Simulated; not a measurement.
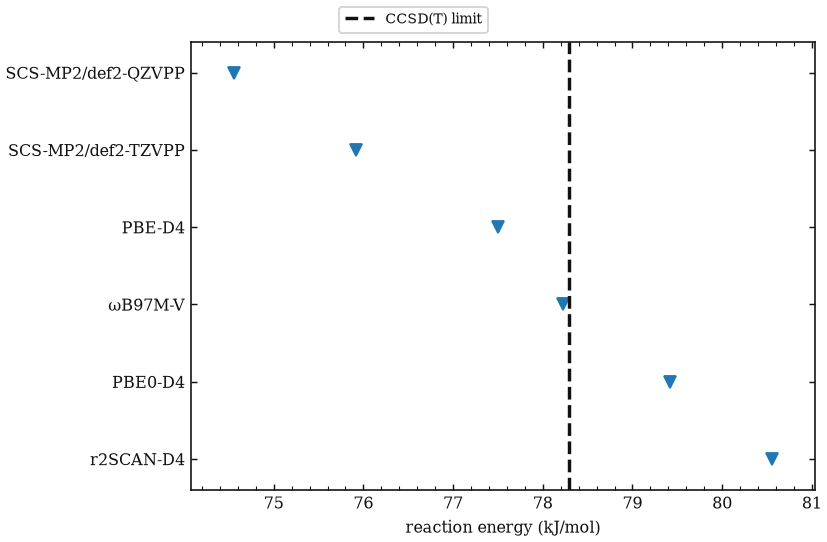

Electronic reaction energy of CH₃BCl₂ (ClBCCl) + HCl (Cl) → CH₂Cl₂ (ClCCl) + BH₂Cl (BCl) (SMILES in brackets) at several levels (functionals in def2-TZVPP unless a basis is named), isolated molecules at PBE0-D4 triple-zeta geometries, minima by their frequencies, no zero-point or thermal terms. The line is frozen-core CCSD(T) at the basis limit (MP2 extrapolated from triple and quadruple zeta, plus CCSD(T) less MP2 in a smaller set). The distance of SCS-MP2/def2-QZVPP and SCS-MP2/def2-TZVPP to the limit includes basis error.

**Which level comes closest to the line (CCSD(T) limit), and which misses most?**

Closest ωB97M-V (78.2 kJ/mol), against 78.3 kJ/mol; farthest SCS-MP2/def2-QZVPP (74.6 kJ/mol).

**What do zero-point energy and temperature add?**

Zero-point change 3.4 kJ/mol; at 298.15 K and 1 bar the CCSD(T) limit plus thermal terms gives an enthalpy of reaction of 79.6 and a free energy of 78.0 kJ/mol (harmonic PBE0-D4 modes, ideal gas).

Note: one conformer of each flexible molecule.
